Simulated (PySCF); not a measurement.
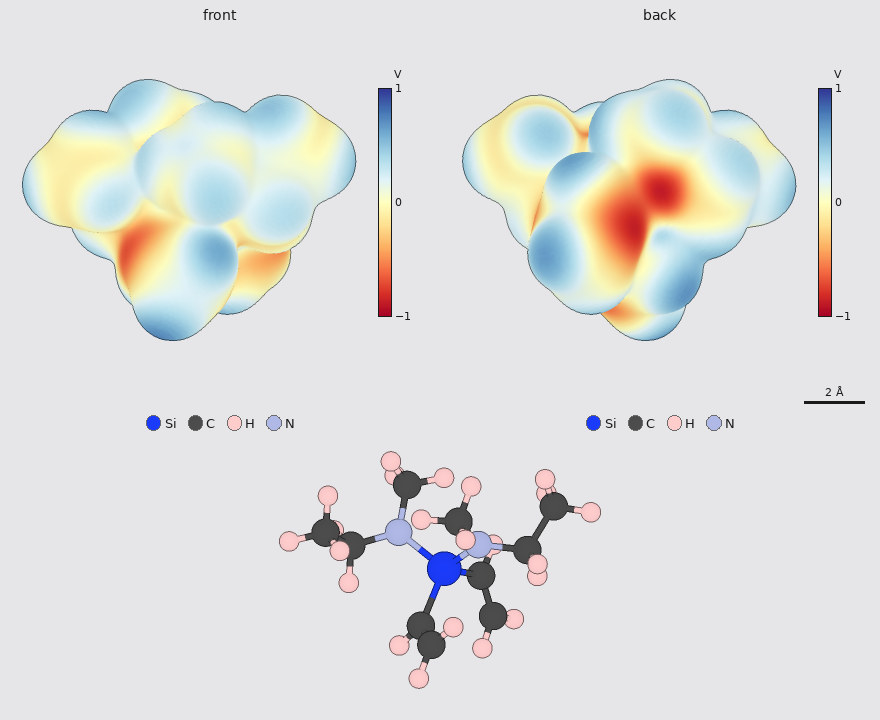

Figure 1: C10H22N2Si (Si(vinyl)2(NMeEt)2). The molecular electrostatic potential painted on the density surface at 0.002 e/bohr³, seen from the front and from behind; the colour scale runs from red (negative) to blue (positive). The bare structure is drawn below in the same view.

Geometry: PBE0-D3(BJ)/def2-SVP.

The calculation used PySCF, PBE0/pcSseg-1, SCF density, gas phase, non-relativistic.

```xyz
35

Si    0.5734   -0.1562    0.3267
C     0.5523   -0.1604    2.2013
C     0.0019    0.8461    2.8916
H     1.0259   -0.9709    2.7722
H    -0.4722    1.6914    2.3787
H    -0.0014    0.8788    3.9873
C     2.3533   -0.1169   -0.2617
C     3.4063    0.0606    0.5453
H     2.5511   -0.2714   -1.3322
H     3.2815    0.2261    1.6221
H     4.4393    0.0520    0.1774
N    -0.2167    1.2397   -0.3495
C    -1.6524    1.3101   -0.4538
C     0.4908    2.4498   -0.7084
C     0.5447    2.7181   -2.2071
H    -2.0802    2.1035    0.1918
H    -1.9931    1.5116   -1.4871
H    -2.0988    0.3524   -0.1489
H     0.0272    3.3178   -0.1964
H     1.5193    2.3865   -0.3195
H     1.0679    3.6637   -2.4191
H     1.0791    1.9070   -2.7262
H    -0.4625    2.7918   -2.6455
N    -0.2659   -1.5721   -0.2279
C    -0.4773   -1.7645   -1.6400
C    -0.7633   -2.6275    0.6260
C    -2.2657   -2.5718    0.8745
H     0.0256   -2.6774   -2.0153
H    -1.5494   -1.8477   -1.9034
H    -0.0824   -0.9060   -2.2050
H    -0.4965   -3.6081    0.1844
H    -0.2419   -2.5877    1.5951
H    -2.6036   -3.4357    1.4681
H    -2.5298   -1.6547    1.4239
H    -2.8316   -2.5747   -0.0702
```

**Which sites attract a positive test charge, and which a negative one?**

A positive charge is drawn to the negative regions and a negative charge to the positive ones. The most negative region (about −0.8 V) lies over C7, C8 and N24, the most positive (about +0.7 V) over H4, H6, H9 and H11.

The PBE0/pcSseg-1 NMR shielding run behind this (35 atoms in its input) needed 84 s (wall time) on 2 threads of Intel Xeon 6975P-C, with a peak memory of 2.6 GiB. The host was shared, so the time is rough.
